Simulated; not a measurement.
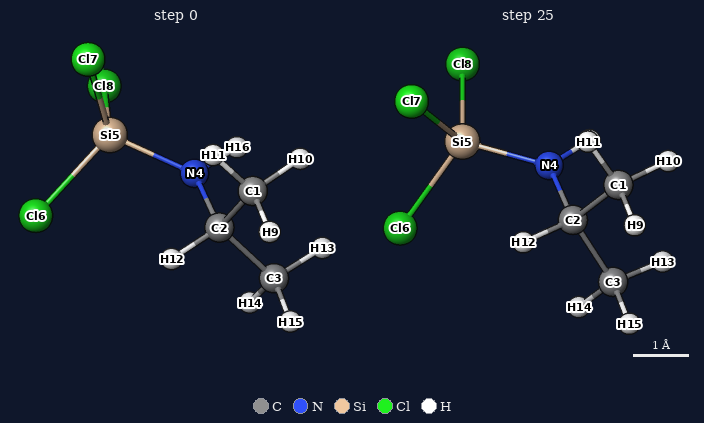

The structure of C$_{3}$H$_{8}$Cl$_{3}$NSi before (left) and after (right) a relaxation, at one scale.

The picture is a ball-and-stick view, seen from a free direction.

The start comes from GFN2-xTB.

These are results of RKS PBE0-D4/def2-TZVP, not measurements. Set-up: force threshold 0.005 eV/Å; at most 150 steps.

What changed between the two?

Answer. The largest moves after the best rigid fit, 0.94 Å, are those of Cl6 and Cl7. Largest moves by element: Cl 0.94 Å, H 0.48 Å, C 0.28 Å, N 0.18 Å, Si 0.16 Å. Near-neighbour distances that change, for instance: N4–Si5 1.706 → 1.675 Å, Si5–Cl6 2.013 → 2.041 Å, Si5–Cl8 2.016 → 2.033 Å, Si5–Cl7 2.032 → 2.042 Å. Bond angles that change, for instance: N4–Si5–Cl6 107.8° → 112.2°, C2–N4–H16 111.3° → 115.3°, Cl6–Si5–Cl7 107.8° → 105.2°. Among other motions, groups turn about N4–Si5 by about 25°. The energy falls by 0.059 eV in 24 accepted moves (25 points after the start). The largest force component goes from 0.95 to 0.00088 eV/Å. The line search rejected the trial step at point 17 of the run, counted from 0. The run took about 80 s of wall time on a shared GPU.

Hardware used: one NVIDIA H100 GPU, with 4 threads of AMD EPYC 7R13. The host and GPU were shared with other jobs. The program was a development build.
